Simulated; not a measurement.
# AlClFH2N: molecular dynamics

Purpose: to follow the molecule's vibrations and see whether its bonds hold. The start is relaxed first. Runs: 250 steps of 0.5 fs under a Nosé-Hoover thermostat at 100 K; 40 steps of 4 fs at constant energy, with velocities drawn for 2000 K.

Method: RHF/6-31G.

1 further run of the same task is left out (it didn't finish).

## Step 1: Starting point

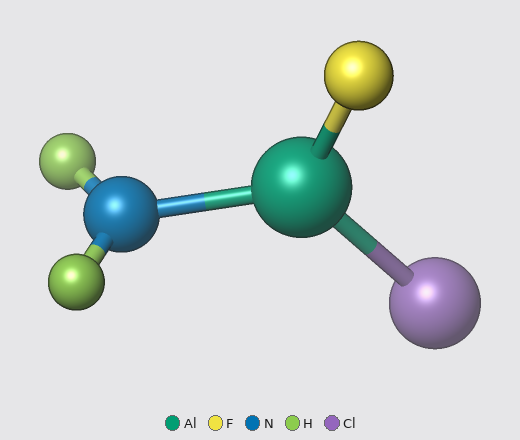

The starting structure, seen from a free direction (aluminium teal, fluorine yellow, nitrogen blue, hydrogen green, chlorine purple).

As a file:

```xyz
6

Al    0.0000    0.0000    0.0000
F     0.0000    0.0000    1.6900
N     1.6627    0.0000   -0.9600
H     2.1293   -0.9179   -1.2118
H     2.1141    0.9179   -1.2382
Cl   -1.9312    0.0000   -1.1150
```

## Step 2: Relaxing the start

Input file input.yaml:

```yaml
crystal:
  periodic: [false, false, false]
  atoms:
    - { symbol: Al, position_ang: [0.0, 0.0, 0.0] }
    - { symbol: F, position_ang: [0.0, 0.0, 1.69] }
    - { symbol: "N", position_ang: [1.6627, 0.0, -0.96] }
    - { symbol: H, position_ang: [2.1293, -0.9179, -1.2118] }
    - { symbol: H, position_ang: [2.1141, 0.9179, -1.2382] }
    - { symbol: Cl, position_ang: [-1.9312, 0.0, -1.115] }
basis:
  gaussian: { orbitals: "6-31G" }
hamiltonian:
  xc: hf
relax:
  f_tol: 0.02
  max_steps: 40
```

Launch:

```bash
$ dft run input.yaml --threads 1 --pin off --max-ram 2048MiB --backend cpu --events-out ev --progress --plain --runs-dir out
```

Log, cut to the lines that bear on the results:

```text
Warning: RAYON_NUM_THREADS=1 ignored (pool sized by the plan → 1); use --threads N
[...]
Functional definition: HF
[...]
597 factors; integrals over basis functions are off by at most 1.7e-4 eV
[...]
mean field -23306.90695811 eV, -856.5130327217 hartree, gradient 4.8e-5 eV, S^2 0.000000; 0 other end points of the search recorded, 0 dependent functions left out
[...]
reference -23306.90695811 eV, -856.5130327217 hartree; 24, 24 occupied and 24, 24 virtual orbitals, 597 factors
relax step   1: F+E_penalty+E_count = -23306.90695811 eV  Δ(F+E_penalty+E_count) = +0.000e0 eV  max|allowed force component| = 2.756e0 eV/Å  Δτ_max = 0.0000 Å  (32 SCF iters, accepted)
[...]
relax step   4: F+E_penalty+E_count = -23307.45815020 eV  Δ(F+E_penalty+E_count) = -5.691e-2 eV  max|allowed force component| = 4.897e-1 eV/Å  Δτ_max = 0.2000 Å  (28 SCF iters, accepted)
[...]
relax step   7: F+E_penalty+E_count = -23307.52433298 eV  Δ(F+E_penalty+E_count) = -3.555e-2 eV  max|allowed force component| = 4.988e-1 eV/Å  Δτ_max = 0.0983 Å  (29 SCF iters, accepted)
[...]
relax step  10: F+E_penalty+E_count = -23307.72768930 eV  Δ(F+E_penalty+E_count) = -5.430e-2 eV  max|allowed force component| = 2.280e-1 eV/Å  Δτ_max = 0.2000 Å  (28 SCF iters, accepted)
[...]
relax step  13: F+E_penalty+E_count = -23307.73775219 eV  Δ(F+E_penalty+E_count) = +1.375e-4 eV  max|allowed force component| = 8.881e-2 eV/Å  Δτ_max = 0.0158 Å  (23 SCF iters, rejected (line search))
[...]
relax step  14: F+E_penalty+E_count = -23307.73809372 eV  Δ(F+E_penalty+E_count) = -2.040e-4 eV  max|allowed force component| = 4.284e-3 eV/Å  Δτ_max = 0.0079 Å  (23 SCF iters, accepted)
597 factors; integrals over basis functions are off by at most 1.7e-4 eV
mean field -23307.73809372 eV, -856.5435763920 hartree, gradient 5.2e-5 eV, S^2 0.000000; 1 other end points of the search recorded, 0 dependent functions left out
[...]
reference -23307.73809372 eV, -856.5435763920 hartree; 24, 24 occupied and 24, 24 virtual orbitals, 597 factors
Total energy: -23307.73809372 eV, -856.5435763920 hartree
Atom 0 at     0.060176    -0.043520    -0.051074 Å, force    -0.002218     0.001989    -0.003540 eV/Å
Atom 1 at    -0.019552    -0.518896     1.559613 Å, force     0.001382    -0.000116     0.001083 eV/Å
Atom 2 at     1.586935     0.006992    -0.922118 Å, force     0.004284    -0.001982     0.003736 eV/Å
Atom 3 at     2.468053    -0.233838    -0.522834 Å, force    -0.001479    -0.000183    -0.002696 eV/Å
Atom 4 at     1.682703     0.279280    -1.875939 Å, force    -0.001890     0.000915     0.001787 eV/Å
Atom 5 at    -1.803416     0.509981    -1.022647 Å, force    -0.000079    -0.000623    -0.000371 eV/Å
Dipole moment:     0.717383    -0.007622    -0.306411 e Å
```

Wall time 17 s (1 thread of Arm Neoverse V2, shared host); peak memory 0.13 GiB.

The steps of the relaxation:

```csv
step,energy from step 1 (eV),largest force component (eV/Å)
1,0.0000,2.7562
2,-0.4674,0.9199
3,-0.4943,1.3505
4,-0.5512,0.4897
5x,-0.5471,1.5684
6,-0.5818,0.3089
7,-0.6174,0.4988
8,-0.6783,0.5390
9,-0.7664,0.3444
10,-0.8207,0.2280
11,-0.8233,0.1768
12,-0.8309,0.0418
13x,-0.8308,0.0888
14,-0.8311,0.0043
```

Step 1 is the start. 2 steps were tried and not accepted (5, 13; marked x where the table lists them).

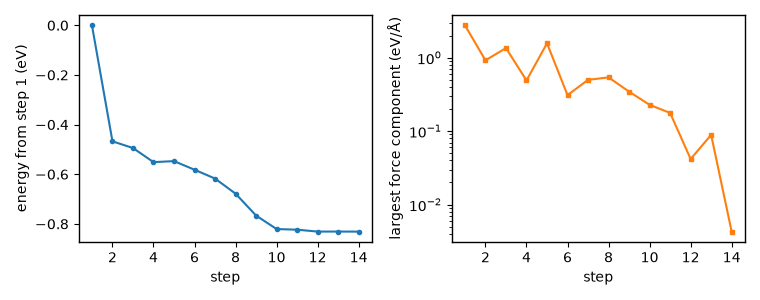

Energy and largest force along the relaxation.

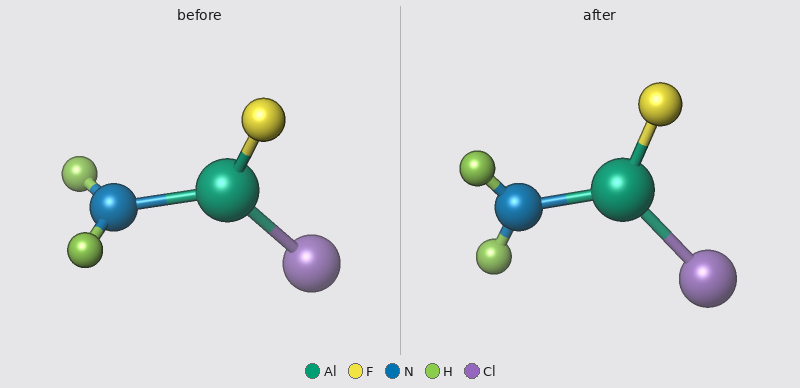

The structure before (left) and after (right), drawn at the same scale.

After: Bond lengths: Al1–F2 1.681 Å, Al1–N3 1.758 Å, N3–H4 0.997 Å, N3–H5 0.997 Å, Al1–Cl6 2.173 Å. Angles: F2–Al1–N3 121.6°, F2–Al1–Cl6 117.4°, N3–Al1–Cl6 121.0°, Al1–N3–H4 124.2°, Al1–N3–H5 124.4°, H4–N3–H5 111.4°.

## Step 3: Run 1

250 steps of 0.5 fs under a Nosé-Hoover thermostat at 100 K, from the relaxed start.

Input file input.yaml:

```yaml
crystal:
  periodic: [false, false, false]
  atoms:
    - { symbol: Al, position_ang: [0.060176, -0.04352, -0.051074] }
    - { symbol: F, position_ang: [-0.019552, -0.518896, 1.559613] }
    - { symbol: "N", position_ang: [1.586935, 0.006992, -0.922118] }
    - { symbol: H, position_ang: [2.468053, -0.233838, -0.522834] }
    - { symbol: H, position_ang: [1.682703, 0.27928, -1.875939] }
    - { symbol: Cl, position_ang: [-1.803416, 0.509981, -1.022647] }
basis:
  gaussian: { orbitals: "6-31G" }
hamiltonian:
  xc: hf
md:
  timestep: 0.5
  n_steps: 250
  ensemble: nvt_nose_hoover
  temperature: 100.0
  initial_velocities: maxwell_boltzmann
  seed: 86646
```

Launch:

```bash
$ dft run input.yaml --threads 1 --pin off --max-ram 2048MiB --backend cpu --events-out ev --progress --plain --runs-dir out
```

Log, cut to the lines that bear on the results:

```text
Warning: RAYON_NUM_THREADS=1 ignored (pool sized by the plan → 1); use --threads N
[...]
[... 1 set-up line as earlier in the session ...]
[...]
600 factors; integrals over basis functions are off by at most 1.7e-4 eV
[...]
mean field -23307.73819838 eV, -856.5435802380 hartree, gradient 3.6e-5 eV, S^2 0.000000; 0 other end points of the search recorded, 0 dependent functions left out
[...]
reference -23307.73819838 eV, -856.5435802380 hartree; 24, 24 occupied and 24, 24 virtual orbitals, 600 factors
md step     0: t =     0.00 fs  T =   100.0 K  F+E_penalty+E_count = -23307.73819838 eV  E_kin = 0.051704 eV  conserved = -23307.68649438 eV  (30 SCF iters)
[...]
md step    19: t =     9.50 fs  T =    62.2 K  F+E_penalty+E_count = -23307.71851246 eV  E_kin = 0.032151 eV  conserved = -23307.68641899 eV  (24 SCF iters)
[...]
md step    38: t =    19.00 fs  T =    60.5 K  F+E_penalty+E_count = -23307.71728897 eV  E_kin = 0.031266 eV  conserved = -23307.68633318 eV  (24 SCF iters)
[...]
md step    57: t =    28.50 fs  T =    20.2 K  F+E_penalty+E_count = -23307.69606031 eV  E_kin = 0.010455 eV  conserved = -23307.68628365 eV  (24 SCF iters)
[...]
md step    74: t =    37.00 fs  T =    26.5 K  F+E_penalty+E_count = -23307.69901399 eV  E_kin = 0.013682 eV  conserved = -23307.68628843 eV  (24 SCF iters)
md step    75: t =    37.50 fs  T =    30.0 K  F+E_penalty+E_count = -23307.70083499 eV  E_kin = 0.015512 eV  conserved = -23307.68630834 eV  (24 SCF iters)
```

## Step 4: The output, continued: dynamics from the start

The log, continued, cut to the lines that bear on the results:

```text
md step    76: t =    38.00 fs  T =    35.3 K  F+E_penalty+E_count = -23307.70358606 eV  E_kin = 0.018242 eV  conserved = -23307.68636246 eV  (31 SCF iters)
[...]
md step   100: t =    50.00 fs  T =    28.3 K  F+E_penalty+E_count = -23307.69879410 eV  E_kin = 0.014620 eV  conserved = -23307.68627637 eV  (24 SCF iters)
[...]
md step   124: t =    62.00 fs  T =    70.8 K  F+E_penalty+E_count = -23307.71864415 eV  E_kin = 0.036621 eV  conserved = -23307.68635654 eV  (24 SCF iters)
[...]
md step   148: t =    74.00 fs  T =    79.8 K  F+E_penalty+E_count = -23307.71982981 eV  E_kin = 0.041274 eV  conserved = -23307.68642209 eV  (24 SCF iters)
[...]
md step   171: t =    85.50 fs  T =    76.1 K  F+E_penalty+E_count = -23307.71364791 eV  E_kin = 0.039352 eV  conserved = -23307.68629704 eV  (24 SCF iters)
md step   172: t =    86.00 fs  T =    77.7 K  F+E_penalty+E_count = -23307.71434663 eV  E_kin = 0.040178 eV  conserved = -23307.68634610 eV  (24 SCF iters)
```

## Step 5: More of the same log: dynamics from the start

Output, continued, cut to the lines that bear on the results:

```text
md step   173: t =    86.50 fs  T =    79.3 K  F+E_penalty+E_count = -23307.71502014 eV  E_kin = 0.040977 eV  conserved = -23307.68640191 eV  (25 SCF iters)
[...]
md step   192: t =    96.00 fs  T =    63.5 K  F+E_penalty+E_count = -23307.70412030 eV  E_kin = 0.032809 eV  conserved = -23307.68644669 eV  (23 SCF iters)
[...]
md step   211: t =   105.50 fs  T =    58.2 K  F+E_penalty+E_count = -23307.69865916 eV  E_kin = 0.030071 eV  conserved = -23307.68638867 eV  (24 SCF iters)
[...]
md step   230: t =   115.00 fs  T =    49.2 K  F+E_penalty+E_count = -23307.69115754 eV  E_kin = 0.025421 eV  conserved = -23307.68624554 eV  (24 SCF iters)
[...]
md step   249: t =   124.50 fs  T =    70.4 K  F+E_penalty+E_count = -23307.69866510 eV  E_kin = 0.036386 eV  conserved = -23307.68618836 eV  (23 SCF iters)
[...]
md step   250: t =   125.00 fs  T =    75.2 K  F+E_penalty+E_count = -23307.70099607 eV  E_kin = 0.038882 eV  conserved = -23307.68623736 eV  (31 SCF iters)
Total energy: -23307.70099607 eV, -856.5422130785 hartree
Atom 0 at     0.037896    -0.050499    -0.079716 Å, force     0.487622    -0.028520     0.269499 eV/Å
Atom 1 at     0.033376    -0.507107     1.541058 Å, force    -0.238678    -0.017628    -0.000743 eV/Å
Atom 2 at     1.627602    -0.012659    -0.849040 Å, force     0.014663     0.274498    -0.864416 eV/Å
Atom 3 at     2.491882    -0.261153    -0.402847 Å, force    -0.373408     0.078476    -0.125478 eV/Å
Atom 4 at     1.771483     0.283334    -1.806685 Å, force     0.021892    -0.265693     0.730443 eV/Å
Atom 5 at    -1.834093     0.517401    -1.025158 Å, force     0.087910    -0.041133    -0.009304 eV/Å
Dipole moment:     0.632256    -0.009666    -0.362874 e Å
```

It took 2.7 min on 1 thread of Arm Neoverse V2, shared host; peak memory 0.088 GiB.

(Continued in part 2 of 2.)
